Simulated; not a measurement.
# Layer-resolved density of states of H-CC-H chair under F-BN-H chair

The density of states of H-CC-H chair under F-BN-H chair, projected onto the atoms of each layer (r²SCAN-D4, 36 × 36 k-points in the plane). Symbols along the top name the layers, the dashed line is the valence edge. The brightest or darkest 1 % of values share one colour.

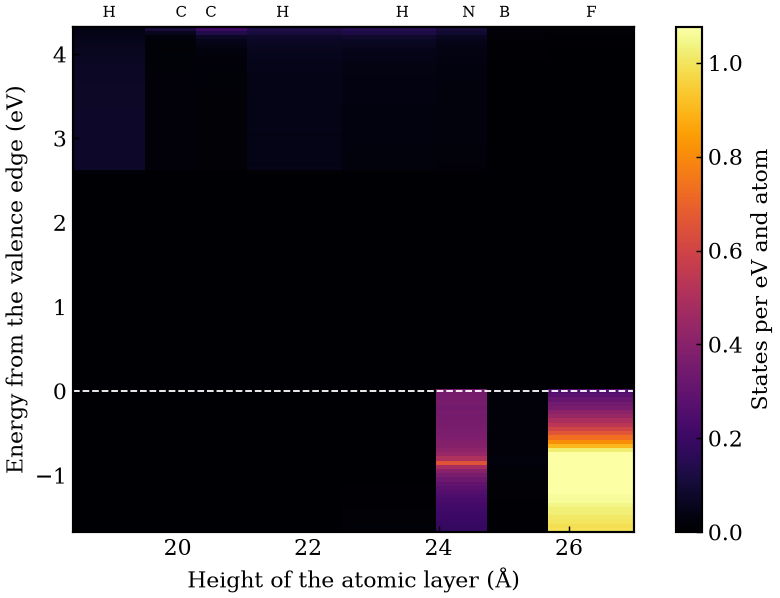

On this mesh of k-points the gap is 2.58 eV, and no layer has states in it. In the top 1 eV of the valence band the F layer at 26.3 Å has the most states per atom (0.78 per eV), in the lowest 1 eV of the conduction band the H layer at 18.9 Å (0.07). Both sheets share one cell in the plane, so at least one of them is strained.

Unless a measurement is named, the values are calculated.

Measured cost: 30 s on 4 threads of Intel Xeon 6975P-C (Granite Rapids), shared host (SCF, bands and DOS, r2SCAN-D4, BH3C2NF, 8 atoms, k-mesh 36×36×1, cutoff 500 eV).
